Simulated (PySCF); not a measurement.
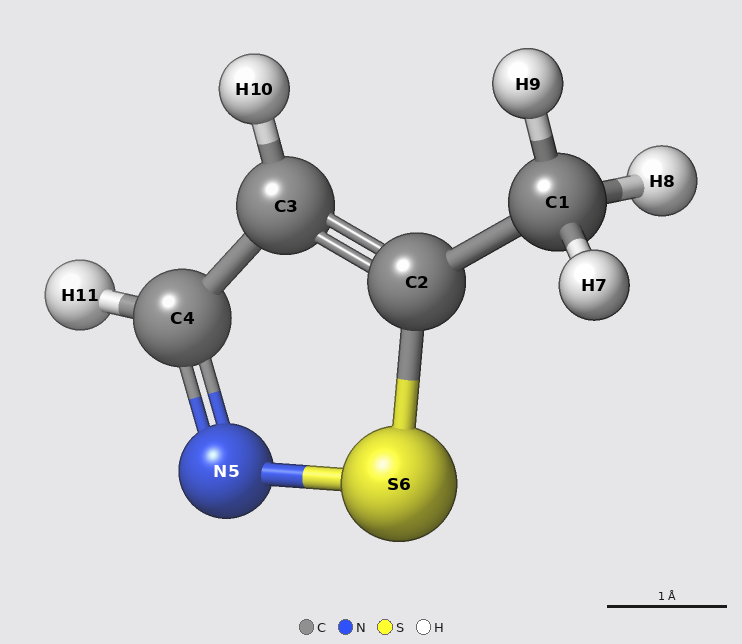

Orthographic view with a scale bar. Geometry: a distorted geometry made from a computed GFN2-xTB structure, not a minimum.

Write Cartesian coordinates in Å in the frame of the picture: x to the right, y up, z towards the viewer, origin at the mean of the atomic positions.

```xyz
11
C4H5NS
C    1.49   0.52   0.87
C    0.30  -0.16   0.15
C   -0.80   0.49  -0.33
C   -1.67  -0.46  -0.95
N   -1.30  -1.75  -0.93
S    0.16  -1.86  -0.13
H    1.80  -0.18   1.70
H    2.37   0.70   0.13
H    1.24   1.52   1.19
H   -1.06   1.47  -0.10
H   -2.53  -0.27  -1.62
```

The PBE0/pcSseg-1 NMR shielding run behind this (11 atoms in its input) took 19 s of wall time on one thread (processor not recorded).
